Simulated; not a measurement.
# MgZn2O3: a closer look at a trial structure

Aim: for this structure of MgZn2O3, see how the gap depends on the level of theory.

Program: an electronic-structure code. Level of theory: DFT PBE, scalar-relativistic, plane waves, PAW, unless a step names another level. These are calculated values, not measurements.

1 further run of the same task is left out (it didn't finish). Runs told in other sessions of the task aren't counted.

## 1. The structure to begin with

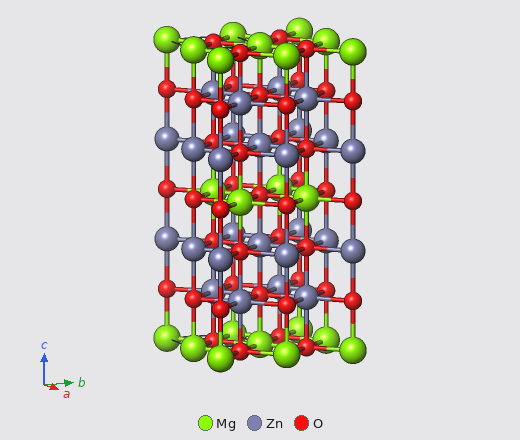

Start, viewed slightly off an axis; magnesium green, zinc blue, oxygen red. 2×2×1 cells are drawn. Atoms on the faces are drawn again on the opposite ones. The cell drawn here is the conventional one.

Structure file:

```cif
data_structure
_symmetry_space_group_name_H-M 'I4/mmm'
_symmetry_Int_Tables_number 139
_cell_length_a 3.0483
_cell_length_b 3.0483
_cell_length_c 12.8996
_cell_angle_alpha 90.000
_cell_angle_beta 90.000
_cell_angle_gamma 90.000
_cell_volume 119.87
loop_
_atom_site_label
_atom_site_type_symbol
_atom_site_symmetry_multiplicity
_atom_site_Wyckoff_symbol
_atom_site_fract_x
_atom_site_fract_y
_atom_site_fract_z
_atom_site_occupancy
Mg1 Mg 2 a 0.00000 0.00000 0.00000 1
Zn1 Zn 4 e 0.50000 0.50000 0.16735 1
O1 O 4 e 0.50000 0.50000 0.33461 1
O2 O 2 b 0.50000 0.50000 0.00000 1
```

It is the end of an earlier relaxation with the same method, from a generated guess; it is a trial structure. At a tolerance of 0.02 Å it has space group I4/mmm (No. 139); it has 9.99 Å³/atom, an uncorrected energy of -1.75 eV/atom over the elements and, on its mesh, gap 1.44 eV.

## 2. Level of theory: r2SCAN

Contents of input.yaml:

```yaml
crystal:
  lattice:
    - [-1.5241749, 1.5241749, 6.4497934]
    - [1.5241749, -1.5241749, 6.4497934]
    - [1.5241749, 1.5241749, -6.4497934]
  atoms:
    - { symbol: Mg, position: [0.0, 0.0, 0.0] }
    - { symbol: Zn, position: [0.667352, 0.667352, 0.0] }
    - { symbol: Zn, position: [0.332648, 0.332648, 0.0] }
    - { symbol: O, position: [0.834606, 0.834606, 0.0] }
    - { symbol: O, position: [0.5, 0.5, 0.0] }
    - { symbol: O, position: [0.165394, 0.165394, 0.0] }
basis:
  ecutwfc: 500
kpoints:
  mp_grid: { grid: [12, 12, 12] }
  band_path:
    path:
      - [[0.0, 0.0, 0.0], [0.0, 0.0, 0.5], [0.25, 0.25, 0.25], [0.0, 0.5, 0.0], [0.0, 0.0, 0.0], [0.5, 0.5, -0.5], [0.26396105, 0.73603895, -0.26396105]]
      - [[-0.26396105, 0.26396105, 0.26396105], [0.0, 0.0, 0.0]]
      - [[0.0, 0.0, 0.5], [-0.0279221, 0.0279221, 0.5]]
      - [[0.5, 0.5, -0.0279221], [0.5, 0.5, -0.5]]
    npoints: 14
hamiltonian:
  xc: r2scan
scf:
  occupations: { method: gaussian, width: 0.02 }
  n_extra_bands: 15
output:
  forces: true
  stress: true
  eigenvalues: true
  populations: true
  dos: { projected: true, de: 0.02, nscf_kmesh: { grid: [18, 18, 18] } }
  bader: true
```

Command:

```
dft run input.yaml --threads 4 --pin off --max-ram 8192MiB --backend cpu --events-out ev --progress --plain --runs-dir out
```

Log:

```text
Warning: RAYON_NUM_THREADS=4 ignored (pool sized by the plan → 4); use --threads N
basis.fft_grid_basis auto: the FFT boxes are laid along the combinations [[1, 0, 1], [0, 1, 1], [0, 0, 1]] of the cell's own vectors, 3.048, 3.048 and 6.800 Å long. The dense box has 24×24×50 points. Along the cell's own vectors, as sized, it would have 50×50×50, 4.34 times as many. Of the 16 symmetry operations that the crystal satisfies within crystal.symmetry.tolerance (time reversal apart; of a slab, those that keep its plane) the dense box along the cell's own vectors carries 16, and the one as laid loses 12 of those. basis.fft_grid_basis: typed keeps the cell's own vectors: state it where this run's energies or levels are differenced outside the engine with another run's, or held beside a run that keeps those vectors.
scf.n_extra_bands = 15 over 26 filled bands (N_el = 52.0): the run solves 41 bands
Engine: dft, aarch64-unknown-linux-gnu
Pseudopotentials: kind: paw
Pseudopotential: Mg, paw, valence charge 10, recommended cutoff 500 eV (meta_gga), Mg.paw
Pseudopotential: Zn, paw, valence charge 12, recommended cutoff 500 eV (meta_gga), Zn.paw
Pseudopotential: O, paw, valence charge 6, recommended cutoff 500 eV (meta_gga), O.paw
Functional definition: r2SCAN
  parameter k0 = 0.174
  parameter k1 = 0.065
  parameter a1 = 4.9479
  exchange = r2scan_x(k0 = k0, k1 = k1, a1 = a1)
  correlation = r2scan_c
Crystal: 6 atoms, lattice volume = 59.934 Å³
Basis set: ecut = 500 eV, 1531 PW (Γ), FFT grids on a1+a3, a2+a3, a3, exchange–correlation on 96×96×200 points (64 copies of the dense FFT grid, shifted against one another)
Bands: 41, of which v1, the nominal top of the filled ones, is band 26 counted from 1 (25 counted from 0)
Symmetry: 16 space group operations
Space group: I4/mmm (ITA 139), of the structure as read, at distance tolerance 3.9e-5 Å
k-points: 163 of 1728
Non-local potential: Mg, projectors of the file, l = 0: 3, l = 1: 2, l = 2: 1
Non-local potential: Zn, projectors of the file, l = 0: 2, l = 1: 2, l = 2: 3, l = 3: 1
Non-local potential: O, projectors of the file, l = 0: 2, l = 1: 2, l = 2: 1
PAW form: soft (Blöchl's): semilocal exchange-correlation on the pseudo side does not see the compensation charge
PAW frozen core: Mg, regenerated for the run's functional (the file was generated under x = pbe(κ = 0.804, μ = 0.2195149727645171), c = pbe(β = 0.06672455060314922))
PAW frozen core: Zn, regenerated for the run's functional (the file was generated under x = pbe(κ = 0.804, μ = 0.2195149727645171), c = pbe(β = 0.06672455060314922))
PAW frozen core: O, regenerated for the run's functional (the file was generated under x = pbe(κ = 0.804, μ = 0.2195149727645171), c = pbe(β = 0.06672455060314922))
PAW one-centre angular grid: Mg, 302 points (default); XC on 224 Gauss nodes
PAW one-centre angular grid: Zn, 590 points (default); XC on 261 of its mesh's 2673 points in the sphere
PAW one-centre angular grid: O, 302 points (default); XC on 160 Gauss nodes
Initial density: superposition of atomic densities (neutral atoms: chi_scale 0, normalization atom), corrected by the library's trained network
Initial wavefunctions: pseudopotential atomic-orbital guess
Functional: x = r2scan, c = r2scan; τ floored in thin density (d = 2e-4 eV/Å³)
SCF iter   1: F=—  HF=-10287.649777 eV  |F-HF|=—  |Δ(HF+E_count)|=         —  Δρ=1.97e-2  dr2=1.14e-1  dr2_τ=1.49e-1  ethr=1.77e-3  ⟨swp⟩=6.0  Hψ=31439  notcnv=0  defer=364
preconditioner: auto → Resta (q_TF=auto, 2.664 Å⁻¹)  ε∞=3.7  [insulator: Δε(μ)=2.138 eV  Ē_g=19.194 eV  σ=0.020 eV  W_gap=1.00  n_scr=20 (ndim 8)  ℏωp=31.8 eV  f_vac=0.000  D(μ)=0.00/eV (n_scr^D=0)  ε∞_Penn≈3.7]
SCF iter   2: F=—  HF=-10287.738156 eV  |F-HF|=—  |Δ(HF+E_count)|=   8.84e-2  Δρ=5.88e-3  dr2=1.53e-2  dr2_τ=9.87e-4  ethr=2.20e-4  ⟨swp⟩=2.6  Hψ=12652  notcnv=0  defer=1235
SCF iter   3: F=—  HF=-10287.735419 eV  |F-HF|=—  |Δ(HF+E_count)|=   2.74e-3  Δρ=4.75e-3  dr2=6.09e-3  dr2_τ=3.91e-4  ethr=2.94e-5  ⟨swp⟩=2.0  Hψ=9722  notcnv=0  defer=1235
SCF iter   4: F=—  HF=-10287.734335 eV  |F-HF|=—  |Δ(HF+E_count)|=   1.08e-3  Δρ=6.22e-4  dr2=1.74e-4  dr2_τ=4.89e-5  ethr=1.17e-5  ⟨swp⟩=2.1  Hψ=8796  notcnv=0  defer=1235
SCF iter   5: F=—  HF=-10287.734355 eV  |F-HF|=—  |Δ(HF+E_count)|=   1.99e-5  Δρ=2.47e-4  dr2=1.50e-5  dr2_τ=2.75e-6  ethr=3.35e-7  ⟨swp⟩=2.1  Hψ=8850  notcnv=0  defer=1235
SCF iter   6: F=—  HF=-10287.734376 eV  |F-HF|=—  |Δ(HF+E_count)|=   2.05e-5  Δρ=1.22e-4  dr2=7.17e-6  dr2_τ=9.60e-7  ethr=2.88e-8  ⟨swp⟩=2.0  Hψ=9258  notcnv=0  defer=1235
SCF iter   7: F=—  HF=-10287.734374 eV  |F-HF|=—  |Δ(HF+E_count)|=   1.56e-6  Δρ=2.45e-5  dr2=3.67e-7  dr2_τ=4.17e-8  ethr=1.38e-8  ⟨swp⟩=2.0  Hψ=8772  notcnv=0  defer=1235
SCF iter   8: F=-10287.734374 eV  HF=-10287.734374 eV  |F-HF|=4.38e-9  |Δ(HF+E_count)|=   4.01e-8  Δρ=8.80e-6  dr2=2.54e-8  dr2_τ=4.82e-9  ethr=1.92e-10  ⟨swp⟩=10.2  Hψ=34809  notcnv=0
SCF 1 converged in 8 iterations: F = -10287.734374 eV  dr2 = 2.54e-8
NSCF: frozen V_eff on 130 k-points
NSCF: frozen V_eff on 480 k-points
SCF converged after 8 iterations
Free energy (F): -10287.734374 eV
Harris-Foulkes:  -10287.734374 eV  (|F-HF|=4.38e-9)
Internal energy: -10287.734374 eV  (E = F + TS)
E sigma→0 (E₀):  -10287.734374 eV
Fermi energy:    9.780822 eV
--- Per-component energies (eV) ---
  E_band       = -195.598479
  E_kinetic    = 867.677867
  E_local      = -5138.310114  (includes V_loc(G=0)·N_el)
  E_nonlocal   = 1488.801767
  E_hartree    = 2009.443567
  E_xc         = -495.051207
  E_vxc        = -463.117263  (∫ρ·V_xc dr)
  E_paw        = -4489.854281  (= ΣΔE_a)
  E_vpaw       = -997.995741  (= ΣTr[D̂ρ^β])
  E_aug_tail   = 0.003096  (compensation charges beyond the density's cutoff)
  E_vtau       = 28.450998  (kinetic-family band-sum trace: ∫τ·v_τ [+ j·A + Jᵃ·Aᵃ] dr)
  E_ewald      = -4529.957799
  E_core_change = -0.487268  (= ΣΔE_core)
  E_smearing   = -0.000000  (= −TS)
  E_closure    = -0.000000  (closes the sum)
  Σ components = -10287.734374   (vs F -10287.734374, Δ=0.00e0)
--- Forces (eV/Å), atoms counted from 1 ---
  atom   1  Mg    -0.00000000     0.00000000     0.00000000
  atom   2  Zn    -0.00000000     0.00000000     0.00152257
  atom   3  Zn     0.00000000     0.00000000    -0.00152257
  atom   4  O      0.00000000    -0.00000000    -0.05978628
  atom   5  O     -0.00000000    -0.00000000    -0.00000000
  atom   6  O      0.00000000     0.00000000     0.05978628
  max |Σ_I F_I| component: 2.08e-17 eV/Å
--- Stress (GPa, compression-positive) ---
       -6.891213      -0.000000      -0.000000
       -0.000000      -6.891213      -0.000000
        0.000000      -0.000000      -6.872596
  P = ⅓ Tr σ = -6.8850 GPa (-68.850 kbar)
--- Band table (eV; the first three rows and the last of 163) ---
  k-point 0: bands = ["-67.2406", "-32.3587", "-32.3376", "-32.3376", "-10.3458", "-9.4315", "-9.1280", "2.8436", "3.3569", "3.6033", "3.7984", "3.9740", "3.9740", "4.1230", "4.1260", "4.1260", "4.2209", "5.0165", "5.9098", "6.4924", "6.4924", "6.8952", "6.8952", "7.6354", "7.6958", "7.6958", "10.8176", "14.6384", "16.8782", "19.4481", "20.3392", "21.0516", "21.4239", "24.7122", "24.7122", "26.0363", "26.0363", "26.2908", "26.2908", "26.6582", "27.9757"]
  k-point 1: bands = ["-67.2404", "-32.3583", "-32.3398", "-32.3394", "-10.2537", "-9.3863", "-9.0899", "2.8519", "3.2528", "3.5608", "3.7629", "3.8146", "3.8223", "3.9703", "4.1115", "4.1329", "4.1921", "5.0986", "5.4593", "6.4116", "6.7704", "7.0255", "7.2310", "7.2484", "7.5766", "7.6130", "11.5943", "15.0068", "17.1225", "19.6249", "20.2950", "20.7376", "20.9660", "24.3565", "24.6279", "25.3911", "25.5717", "25.7897", "26.0718", "27.3009", "28.0799"]
  k-point 2: bands = ["-67.2397", "-32.3572", "-32.3455", "-32.3442", "-10.0026", "-9.2748", "-8.9947", "2.8499", "3.0107", "3.3424", "3.3452", "3.4714", "3.6859", "3.9532", "4.1102", "4.1434", "4.2089", "5.2942", "5.2976", "6.1643", "6.4279", "6.4949", "7.2940", "7.3915", "7.4028", "7.9898", "13.1425", "15.9952", "17.6424", "19.7635", "20.0082", "20.1759", "20.3476", "22.8721", "23.7259", "23.7523", "25.2344", "25.7456", "25.7973", "27.9668", "28.5279"]
  k-point 162: bands = ["-67.2406", "-32.3587", "-32.3376", "-32.3376", "-10.0982", "-9.8850", "-8.9351", "3.3577", "3.6002", "3.6432", "3.8016", "3.9223", "3.9223", "4.0710", "4.1234", "4.2105", "4.2105", "4.2205", "6.2436", "6.2436", "6.4958", "6.5927", "7.1973", "7.1973", "7.6168", "7.6168", "12.8778", "13.0694", "16.1740", "19.2732", "20.6025", "22.6571", "23.6940", "24.2023", "24.7999", "24.7999", "25.1373", "25.1373", "25.3304", "26.9886", "26.9886"]
--- Löwdin populations: 6 sites ---
  site symbol       q [e]
     0     Mg      8.4480
     1     Zn     10.5692
     2     Zn     10.5692
     3      O      7.2960
     4      O      7.3610
     5      O      7.2960
  spilling = 0.008855 (of n_electrons = 52.000000)
--- Bader charges: 6 sites ---
  site symbol  charge [e]  shift [e]
     0     Mg      1.7530     0.0038
     1     Zn      1.3190     0.0054
     2     Zn      1.3191     0.0054
     3      O     -1.3974     0.0052
     4      O     -1.5963     0.0042
     5      O     -1.3974     0.0052
  estimated error of the sums over rays = 2.8e-4 e
```

It took 47 s on 4 threads of Arm Neoverse V2, shared host; peak memory 1.1 GiB.

Site by site:

| atom | Löwdin electrons | Bader charge (e) | Bader volume (Å³) |
| --- | --- | --- | --- |
| Mg1 | 8.45 | +1.75 | 4.7 |
| Zn2 | 10.57 | +1.32 | 8.8 |
| Zn3 | 10.57 | +1.32 | 8.8 |
| O4 | 7.30 | -1.40 | 11.9 |
| O5 | 7.36 | -1.60 | 13.9 |
| O6 | 7.30 | -1.40 | 11.9 |

The Löwdin counts miss 0.46 of the 52 electrons, which the atomic orbitals do not span, so they are no charges.

From bands.tsv, the levels nearest the gap at the path's corners, in eV from the valence-band top:

| point | band 23 | band 24 | band 25 | band 26 | band 27 | band 28 | band 29 |
| --- | --- | --- | --- | --- | --- | --- | --- |
| Γ | -1.86 | -1.12 | -1.06 | -1.06 | 2.06 | 5.88 | 8.12 |
| X | -2.48 | -2.42 | -2.41 | -1.98 | 5.43 | 6.79 | 10.61 |
| P | -2.49 | -2.49 | -2.27 | -2.01 | 5.49 | 6.67 | 10.73 |
| N | -1.37 | -0.24 | -0.02 | -0.01 | 6.52 | 7.30 | 7.73 |
| Γ | -1.86 | -1.12 | -1.06 | -1.06 | 2.06 | 5.88 | 8.12 |
| M | -1.56 | -1.56 | -1.14 | -1.14 | 4.12 | 4.31 | 7.42 |
| S | -1.12 | -0.27 | -0.05 | 0.00 | 6.49 | 6.94 | 8.10 |
| S0 | -1.12 | -0.27 | -0.05 | 0.00 | 6.49 | 6.94 | 8.10 |
| Γ | -1.86 | -1.12 | -1.06 | -1.06 | 2.06 | 5.88 | 8.12 |
| X | -2.48 | -2.42 | -2.41 | -1.98 | 5.43 | 6.79 | 10.61 |
| R | -2.50 | -2.45 | -2.34 | -1.93 | 5.48 | 6.82 | 10.59 |
| G | -2.50 | -2.45 | -2.34 | -1.93 | 5.48 | 6.82 | 10.59 |
| M | -1.56 | -1.56 | -1.14 | -1.14 | 4.12 | 4.31 | 7.42 |

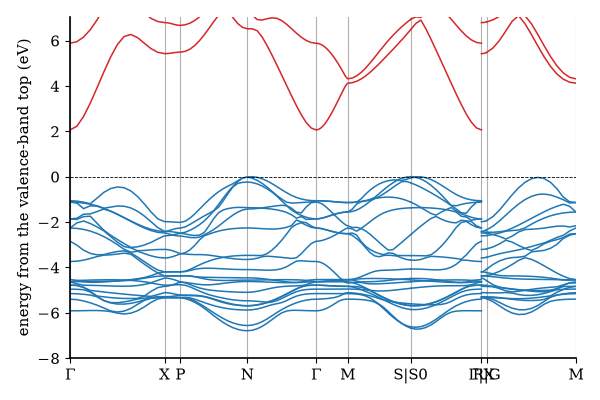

Bands along the path; filled bands blue, empty bands red. Deeper bands lie below the window drawn.

States per cell in windows of 1 eV, from dos.tsv and pdos.tsv (zero at the valence-band top):

```csv
from,to,total,Zn 4s,Zn 3d,O 2p
-6,-5,10.06,0.16,7.09,2.65
-5,-4,9.09,0.07,8.21,0.73
-4,-3,4.85,0.27,2.12,2.19
-3,-2,3.95,0.07,0.55,3.13
-2,-1,4.99,0.04,0.58,4.23
-1,0,3.18,0.01,0.56,2.54
0,1,0.01,0.00,0.00,0.00
1,2,0.00,0.00,0.00,0.00
2,3,0.04,0.02,0.00,0.01
3,4,0.14,0.06,0.00,0.03
4,5,0.29,0.14,0.00,0.07
5,6,0.69,0.40,0.00,0.15
6,7,1.50,0.80,0.00,0.27
7,8,1.42,0.64,0.00,0.21
```

Below -6 eV lie 16 or so more states.

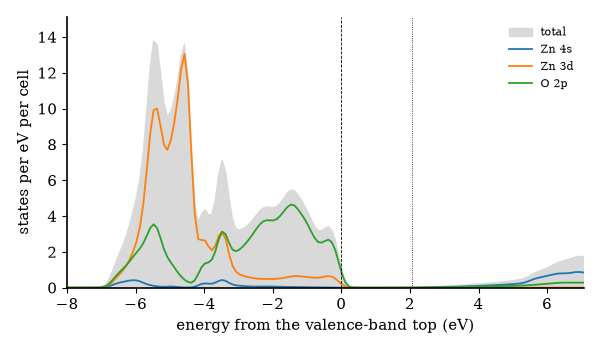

Total and projected density of states, smoothed over about 0.40 eV. The dotted line marks the lowest empty level found on the path.

## 3. A further run, with the input changed

Contents of input.yaml:

```yaml
crystal:
  lattice:
    - [-1.5241749, 1.5241749, 6.4497934]
    - [1.5241749, -1.5241749, 6.4497934]
    - [1.5241749, 1.5241749, -6.4497934]
  atoms:
    - { symbol: Mg, position: [0.0, 0.0, 0.0] }
    - { symbol: Zn, position: [0.667352, 0.667352, 0.0] }
    - { symbol: Zn, position: [0.332648, 0.332648, 0.0] }
    - { symbol: O, position: [0.834606, 0.834606, 0.0] }
    - { symbol: O, position: [0.5, 0.5, 0.0] }
    - { symbol: O, position: [0.165394, 0.165394, 0.0] }
basis:
  ecutwfc: 500
kpoints:
  mp_grid: { grid: [12, 12, 12] }
hamiltonian:
  xc: r2scan
scf:
  occupations: { method: gaussian, width: 0.02 }
  max_iter: 60
output:
  forces: true
  eigenvalues: true
  stress: true
total_charge: -6
```

Command:

```
dft run input.yaml --threads 4 --pin off --max-ram 8192MiB --backend cpu --events-out ev --progress --plain --runs-dir out
```

Log, cut to the lines that bear on the results:

```text
Warning: RAYON_NUM_THREADS=4 ignored (pool sized by the plan → 4); use --threads N
[...]
[... 5 set-up lines as earlier in the session ...]
[...]
Crystal: 6 atoms, lattice volume = 59.934 Å³
[...]
  atom   3  Zn    -0.00000000     0.00000000    -0.09235288
  atom   4  O      0.00000000     0.00000000     2.87924489
  atom   5  O     -0.00000000    -0.00000000    -0.00000000
  atom   6  O     -0.00000000    -0.00000000    -2.87924489
[...]
--- Stress (GPa, compression-positive) ---
       67.108322       0.000000       0.000000
        0.000000      67.108322      -0.000000
        0.000000       0.000000      62.051210
  P = ⅓ Tr σ = 65.4226 GPa (654.226 kbar)
--- Band table (eV; the first three rows and the last of 163) ---
[...]
```

It took 18 s on 4 threads of Arm Neoverse V2, shared host; peak memory 0.7 GiB.

## 4. Checking the result

The run converged and reported no error. It gives a pressure of 65 GPa and a largest force of 2.9 eV/Å, far from the sound run.

The suspect setting: total_charge is -6. The net charge is not the one intended, so the run treats another number of electrons.

To undo it: delete total_charge (the default then holds).

| run | ending | energy change | pressure (GPa) | gap (eV) | force (eV/Å) | cycles | time |
| --- | --- | --- | --- | --- | --- | --- | --- |
| step 2 | converged | - | -6.9 | 2.07 | 0.06 | 8 | 47 s |
| altered | converged | not comparable | 65.4 | 0.00 | 2.88 | 12 | 18 s |

After a change of charge the difference of the totals has no physical meaning; the pressure goes from -6.9 to 65.4 GPa, the Fermi level moves into a band, so no gap parts filled from empty levels (it was 2.07 eV) and the largest force goes from 0.06 to 2.88 eV/Å. A charged periodic cell is neutralised by a uniform background, so its energy and pressure also depend on the cell's size.

## 5. Seeking the band edges over the whole zone (r2SCAN)

Contents of input.yaml:

```yaml
crystal:
  lattice:
    - [-1.5241749, 1.5241749, 6.4497934]
    - [1.5241749, -1.5241749, 6.4497934]
    - [1.5241749, 1.5241749, -6.4497934]
  atoms:
    - { symbol: Mg, position: [0.0, 0.0, 0.0] }
    - { symbol: Zn, position: [0.667352, 0.667352, 0.0] }
    - { symbol: Zn, position: [0.332648, 0.332648, 0.0] }
    - { symbol: O, position: [0.834606, 0.834606, 0.0] }
    - { symbol: O, position: [0.5, 0.5, 0.0] }
    - { symbol: O, position: [0.165394, 0.165394, 0.0] }
basis:
  ecutwfc: 500
kpoints:
  mp_grid: { grid: [12, 12, 12] }
  band_path: { path: [VBM, CBM], npoints: 2 }
hamiltonian:
  xc: r2scan
scf:
  occupations: { method: gaussian, width: 0.02 }
output:
  forces: false
  stress: false
  eigenvalues: true
checkpoint:
  read: start.run
  write: ck
  compress: false
  write_wavefunctions: false
  write_every: 100000
```

Command:

```
dft run input.yaml --threads 4 --pin off --max-ram 8192MiB --backend cpu --events-out ev --progress --plain --runs-dir out
```

Log, cut to the lines that bear on the results:

```text
Warning: RAYON_NUM_THREADS=4 ignored (pool sized by the plan → 4); use --threads N
[...]
[... 5 set-up lines as earlier in the session ...]
[...]
Crystal: 6 atoms, lattice volume = 59.934 Å³
[...]
NSCF: frozen V_eff on 13 k-points
NSCF: frozen V_eff on 13 k-points
NSCF: frozen V_eff on 16 k-points
NSCF: frozen V_eff on 4 k-points
NSCF: frozen V_eff on 10 k-points
NSCF: frozen V_eff on 13 k-points
NSCF: frozen V_eff on 10 k-points
NSCF: frozen V_eff on 9 k-points
NSCF: frozen V_eff on 3 k-points
NSCF: frozen V_eff on 2 k-points
NSCF: frozen V_eff on 3 k-points
SCF converged after 2 iterations
Free energy (F): -10287.734374 eV
[...]
E sigma→0 (E₀):  -10287.734374 eV
Fermi energy:    9.780773 eV
[...]
--- Band table (eV; the first three rows and the last of 163) ---
[...]
```

Run time: 13 s. Hardware: 4 threads of Arm Neoverse V2, shared host; peak memory 0.65 GiB.

start.run is the saved state of the run that this one goes on from.

## 6. Eigenvalues a small step from each edge (r2SCAN)

input.yaml: that of step 5 with these lines changed.

```diff
@@ -16,3 +16,2 @@
   mp_grid: { grid: [12, 12, 12] }
-  band_path: { path: [VBM, CBM], npoints: 2 }
 hamiltonian:
@@ -25,2 +24,35 @@
   eigenvalues: true
+  eigenstates:
+    kpoints:
+      - [0.213542, -0.257812, 0.257812]
+      - [0.208690401, -0.252960401, 0.262663599]
+      - [0.218393599, -0.262663599, 0.252960401]
+      - [0.218393599, -0.262663599, 0.262663599]
+      - [0.208690401, -0.252960401, 0.252960401]
+      - [0.23407233, -0.23728167, 0.23728167]
+      - [0.19301167, -0.27834233, 0.27834233]
+      - [0.213542, -0.257812, 0.264673198]
+      - [0.213542, -0.257812, 0.250950802]
+      - [0.224628537, -0.239864266, 0.246725463]
+      - [0.202455463, -0.275759734, 0.268898537]
+      - [0.231489734, -0.246725463, 0.246725463]
+      - [0.195594266, -0.268898537, 0.268898537]
+      - [0.225395192, -0.245958808, 0.251560953]
+      - [0.201688808, -0.269665192, 0.264063047]
+      - [0.0, 0.0, 0.0]
+      - [-0.004851599, 0.004851599, 0.004851599]
+      - [0.004851599, -0.004851599, -0.004851599]
+      - [0.004851599, -0.004851599, 0.004851599]
+      - [-0.004851599, 0.004851599, -0.004851599]
+      - [0.02053033, 0.02053033, -0.02053033]
+      - [-0.02053033, -0.02053033, 0.02053033]
+      - [0.0, 0.0, 0.006861198]
+      - [0.0, 0.0, -0.006861198]
+      - [0.011086537, 0.017947734, -0.011086537]
+      - [-0.011086537, -0.017947734, 0.011086537]
+      - [0.017947734, 0.011086537, -0.011086537]
+      - [-0.017947734, -0.011086537, 0.011086537]
+      - [0.011853192, 0.011853192, -0.006251047]
+      - [-0.011853192, -0.011853192, 0.006251047]
+    e_range: [-3.561824, 3.561824]
 checkpoint:
```

Command:

```
dft run input.yaml --threads 4 --pin off --max-ram 8192MiB --backend cpu --events-out ev --progress --plain --runs-dir out
```

Log, cut to the lines that bear on the results:

```text
[...]
NSCF: frozen V_eff on 30 k-points
SCF converged after 2 iterations
Free energy (F): -10287.734374 eV
[...]
E sigma→0 (E₀):  -10287.734374 eV
Fermi energy:    9.780773 eV
[...]
--- Band table (eV; the first three rows and the last of 163) ---
[...]
```

Run time: 8.1 s. Hardware: 4 threads of Arm Neoverse V2, shared host; peak memory 0.65 GiB.

The search puts the valence top at k = (0.214, -0.258, 0.258) and the conduction bottom at (0.000, 0.000, 0.000), 2.06 eV apart.

Curvature masses (electron masses; step 0.02 1/Å; n/a where the band is flat or the point is no extremum):

```
 carrier  band     x     y     z  [110]  [101]  [011]  [111]
    hole    26  0.45  1.09   n/a   0.64   0.90   2.19   0.96
electron    27  0.25  0.25  0.24   0.25   0.24   0.24   0.24
```

(Continued in part 2 of 3.)
